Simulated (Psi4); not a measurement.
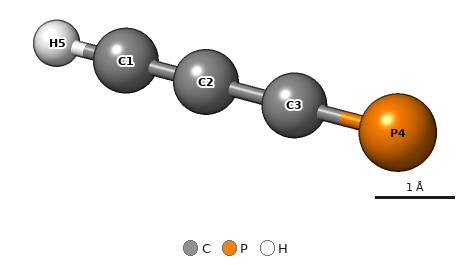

*The structure (ball-and-stick view, seen at a tilt; atoms are numbered from 1 in the order of the input).*

Bond lengths as drawn: C–C 1.21 to 1.34 Å, C–H 1.05 Å and C–P 1.56 Å.

**Excited-state calculation, with input and output: C₃HP (part 1 of 2)**

C₃HP, computed with TDHF/def2-TZVPP, RHF (Psi4 1.11).

The geometry comes from this level: GFN2-xTB.

## The input (calc.in)
```python
memory 1600 mb

molecule system {
  0 1
  C      0.178030     1.096660    -0.795450
  C      0.021240     0.124130    -0.089430
  C     -0.154790    -0.948700     0.693800
  P     -0.355060    -2.201220     1.610070
  H      0.310590     1.929140    -1.418980
  symmetry c1
  no_reorient
  no_com
}

set basis def2-TZVPP
set save_jk true
set basis_guess STO-3G
set print 2
set diis_max_vecs 8

from psi4.driver.procrouting.response.scf_response import tdscf_excitations
E, wfn = energy('scf', return_wfn=True)
states = tdscf_excitations(wfn, states=5, tda=False)
```

Launched with:
```bash
psi4 calc.in calc.out -n 1
```

## Log
```
Psi4 1.11 release

  //>>>>>>>>>>>>>>>>>>>>>>>>>>>>>>>>>>>//
  //      Guess SCF, STO-3G Basis      //
  //<<<<<<<<<<<<<<<<<<<<<<<<<<<<<<<<<<<//

   => Loading Basis Set <=

    Name: STO-3G
    Role: ORBITAL
    Keyword: BASIS

         ---------------------------------------------------------
                           SCF Castup computation
         ---------------------------------------------------------
                                   SCF
                              RHF Reference
                        1 Threads,   1525 MiB Core
         ---------------------------------------------------------

  ==> Geometry <==

    Molecular point group: c1
    Full point group: C1

    Geometry (in Angstrom), charge = 0, multiplicity = 1:

       Center              X                  Y                   Z               Mass
    ------------   -----------------  -----------------  -----------------  -----------------
         C            0.178030000000     1.096660000000    -0.795450000000    12.000000000000
         C            0.021240000000     0.124130000000    -0.089430000000    12.000000000000
         C           -0.154790000000    -0.948700000000     0.693800000000    12.000000000000
         P           -0.355060000000    -2.201220000000     1.610070000000    30.973761998420
         H            0.310590000000     1.929140000000    -1.418980000000     1.007825032230

  Running in c1 symmetry.

  Rotational constants: A =  36074.36658  B =      0.06027  C =      0.06027 [cm^-1]
  Rotational constants: A = 1081482302.82023  B =   1806.79245  C =   1806.78995 [MHz]
  Nuclear repulsion =  102.654797531846782

  Charge       = 0
  Multiplicity = 1
  Electrons    = 34
  Nalpha       = 17
  Nbeta        = 17

  ==> Algorithm <==

  SCF Algorithm Type is DF.
  DIIS enabled.
  MOM disabled.
  Fractional occupation disabled.
  Guess Type is SAD.
  Energy threshold   = 1.00e-06
  Density threshold  = 1.00e-06
  Integral threshold = 1.00e-12

  ==> Primary Basis <==

  -AO BASIS SET INFORMATION:
    Name                   = STO-3G
    Blend                  = STO-3G
    Total number of shells = 15
    Number of primitives   = 45
    Number of AO           = 25
    Number of SO           = 25
    Maximum AM             = 1
    Spherical Harmonics    = TRUE

  -Contraction Scheme:
    Atom   Type   All Primitives // Shells:
   ------ ------ --------------------------
       1     C     6s 3p // 2s 1p
       2     C     6s 3p // 2s 1p
       3     C     6s 3p // 2s 1p
       4     P     9s 6p // 3s 2p
       5     H     3s // 1s

   => Loading Basis Set <=

    Name: (STO-3G AUX)
    Role: JKFIT
    Keyword: DF_BASIS_SCF

  ==> Integral Setup <==

  DFHelper Memory: AOs need 0.003 GiB; user supplied 1.118 GiB.
  SCF_SUBTYPE=INCORE selected. In-core MEM_DF algorithm will be used.
  Using in-core AOs.

  ==> MemDFJK: Density-Fitted J/K Matrices <==

    J tasked:                   Yes
    K tasked:                   Yes
    wK tasked:                   No
    Memory [MiB]:              1144
    Algorithm:                 Core
    Schwarz Cutoff:           1E-12
    Mask sparsity (%):       3.5200
    Fitting Condition:        1E-10

   => Auxiliary Basis Set <=

  -AO BASIS SET INFORMATION:
    Name                   = (STO-3G AUX)
    Blend                  = DEF2-UNIVERSAL-JKFIT
    Total number of shells = 119
    Number of primitives   = 150
    Number of AO           = 442
    Number of SO           = 371
    Maximum AM             = 4
    Spherical Harmonics    = TRUE

  -Contraction Scheme:
    Atom   Type   All Primitives // Shells:
   ------ ------ --------------------------
       1     C     14s 10p 6d 2f 1g // 10s 8p 5d 1f 1g
       2     C     14s 10p 6d 2f 1g // 10s 8p 5d 1f 1g
       3     C     14s 10p 6d 2f 1g // 10s 8p 5d 1f 1g
       4     P     16s 12p 10d 4f 1g // 13s 11p 9d 4f 1g
       5     H     4s 2p 2d // 2s 2p 2d

  Minimum eigenvalue in the overlap matrix is 1.3865867475E-01.
  Reciprocal condition number of the overlap matrix is 6.7142239333E-02.
    Using symmetric orthogonalization.

  ==> Pre-Iterations <==

  SCF Guess: Superposition of Atomic Densities via on-the-fly atomic UHF (no occupation information).

   -------------------------
    Irrep   Nso     Nmo
   -------------------------
     A         25      25
   -------------------------
    Total      25      25
   -------------------------

  ==> Iterations <==

                           Total Energy        Delta E     RMS |[F,P]|

   @DF-RHF iter SAD:  -447.22630966846339   -4.47226e+02   0.00000e+00
   @DF-RHF iter   1:  -449.52568687215614   -2.29938e+00   3.84295e-03 DIIS/ADIIS
   @DF-RHF iter   2:  -449.53192974999479   -6.24288e-03   2.54554e-03 DIIS/ADIIS
   @DF-RHF iter   3:  -449.53476724493845   -2.83749e-03   1.38036e-03 DIIS/ADIIS
   @DF-RHF iter   4:  -449.53567195759007   -9.04713e-04   1.90453e-04 DIIS/ADIIS
   @DF-RHF iter   5:  -449.53569050549544   -1.85479e-05   8.38282e-05 DIIS
   @DF-RHF iter   6:  -449.53569367552421   -3.17003e-06   2.64437e-05 DIIS
   @DF-RHF iter   7:  -449.53569405017294   -3.74649e-07   4.47713e-06 DIIS
   @DF-RHF iter   8:  -449.53569407066522   -2.04923e-08   5.54150e-07 DIIS
  Energy and wave function converged.

  ==> Post-Iterations <==

    Orbital Energies [Eh]
    ---------------------

    Doubly Occupied:

       1A    -78.877494     2A    -11.011777     3A    -10.995716
       4A    -10.963363     5A     -7.207049     6A     -5.028663
       7A     -5.028220     8A     -5.028220     9A     -0.983749
      10A     -0.875045    11A     -0.723313    12A     -0.629429
      13A     -0.401484    14A     -0.401482    15A     -0.390736
      16A     -0.232879    17A     -0.232876

    Virtual:

      18A      0.216349    19A      0.216362    20A      0.501503
      21A      0.501579    22A      0.565505    23A      0.672234
      24A      0.978907    25A      1.534858

    Final Occupation by Irrep:
              A
    DOCC [    17 ]
    NA   [    17 ]
    NB   [    17 ]

  @DF-RHF Final Energy:  -449.53569407066522

   => Energetics <=

    Nuclear Repulsion Energy =            102.6547975318467820
    One-Electron Energy =                -826.3579932499574170
    Two-Electron Energy =                 274.1675016474454765
    Total Energy =                       -449.5356940706652153

Computation Completed

  //>>>>>>>>>>>>>>>>>>>>>>>>>>>>>>>>>>>//
  //                SCF                //
  //<<<<<<<<<<<<<<<<<<<<<<<<<<<<<<<<<<<//

   => Loading Basis Set <=

    Name: DEF2-TZVPP
    Role: ORBITAL
    Keyword: BASIS

         ---------------------------------------------------------
                                   SCF
                              RHF Reference
                        1 Threads,   1525 MiB Core
         ---------------------------------------------------------

  ==> Geometry <==

    Molecular point group: c1
    Full point group: C1

    Geometry (in Angstrom), charge = 0, multiplicity = 1:

       Center              X                  Y                   Z               Mass
    ------------   -----------------  -----------------  -----------------  -----------------
         C            0.178030000000     1.096660000000    -0.795450000000    12.000000000000
         C            0.021240000000     0.124130000000    -0.089430000000    12.000000000000
         C           -0.154790000000    -0.948700000000     0.693800000000    12.000000000000
         P           -0.355060000000    -2.201220000000     1.610070000000    30.973761998420
         H            0.310590000000     1.929140000000    -1.418980000000     1.007825032230

  Running in c1 symmetry.

  Rotational constants: A =  36074.36658  B =      0.06027  C =      0.06027 [cm^-1]
  Rotational constants: A = 1081482302.82023  B =   1806.79245  C =   1806.78995 [MHz]
  Nuclear repulsion =  102.654797531846782

  Charge       = 0
  Multiplicity = 1
  Electrons    = 34
  Nalpha       = 17
  Nbeta        = 17

  ==> Algorithm <==

  SCF Algorithm Type is DF.
  DIIS enabled.
  MOM disabled.
  Fractional occupation disabled.
  Guess Type is SAD.
  Energy threshold   = 1.00e-06
  Density threshold  = 1.00e-06
  Integral threshold = 1.00e-12

  ==> Primary Basis <==

  -AO BASIS SET INFORMATION:
    Name                   = DEF2-TZVPP
    Blend                  = DEF2-TZVPP
    Total number of shells = 53
    Number of primitives   = 95
    Number of AO           = 171
    Number of SO           = 149
    Maximum AM             = 3
    Spherical Harmonics    = TRUE

  -Contraction Scheme:
    Atom   Type   All Primitives // Shells:
   ------ ------ --------------------------
       1     C     11s 6p 2d 1f // 5s 3p 2d 1f
       2     C     11s 6p 2d 1f // 5s 3p 2d 1f
       3     C     11s 6p 2d 1f // 5s 3p 2d 1f
       4     P     14s 9p 3d 1f // 5s 5p 3d 1f
       5     H     5s 2p 1d // 3s 2p 1d

   => Loading Basis Set <=

    Name: (DEF2-TZVPP AUX)
    Role: JKFIT
    Keyword: DF_BASIS_SCF

  Computing basis projection from STO-3G to DEF2-TZVPP

  ==> Integral Setup <==

  DFHelper Memory: AOs need 0.064 GiB; user supplied 1.118 GiB.
  SCF_SUBTYPE=INCORE selected. In-core MEM_DF algorithm will be used.
  Using in-core AOs.

  ==> MemDFJK: Density-Fitted J/K Matrices <==

    J tasked:                   Yes
    K tasked:                   Yes
    wK tasked:                   No
    Memory [MiB]:              1144
    Algorithm:                 Core
    Schwarz Cutoff:           1E-12
    Mask sparsity (%):       4.9187
    Fitting Condition:        1E-10

   => Auxiliary Basis Set <=

  -AO BASIS SET INFORMATION:
    Name                   = (DEF2-TZVPP AUX)
    Blend                  = DEF2-UNIVERSAL-JKFIT
    Total number of shells = 119
    Number of primitives   = 150
    Number of AO           = 442
    Number of SO           = 371
    Maximum AM             = 4
    Spherical Harmonics    = TRUE

  -Contraction Scheme:
    Atom   Type   All Primitives // Shells:
   ------ ------ --------------------------
       1     C     14s 10p 6d 2f 1g // 10s 8p 5d 1f 1g
       2     C     14s 10p 6d 2f 1g // 10s 8p 5d 1f 1g
       3     C     14s 10p 6d 2f 1g // 10s 8p 5d 1f 1g
       4     P     16s 12p 10d 4f 1g // 13s 11p 9d 4f 1g
       5     H     4s 2p 2d // 2s 2p 2d

  Minimum eigenvalue in the overlap matrix is 9.7065277100E-06.
  Reciprocal condition number of the overlap matrix is 1.4991311314E-06.
    Using symmetric orthogonalization.

  ==> Pre-Iterations <==

  SCF Guess: Orbitals guess was supplied from a previous computation.

   -------------------------
    Irrep   Nso     Nmo
   -------------------------
     A        149     149
   -------------------------
    Total     149     149
   -------------------------

  ==> Iterations <==

                           Total Energy        Delta E     RMS |[F,P]|
```

The Psi4 run behind this (5 atoms in its input) needed 5.7 s of wall time on one thread of Intel Xeon 6975P-C (Granite Rapids). The host was shared with other jobs, which can slow a run.
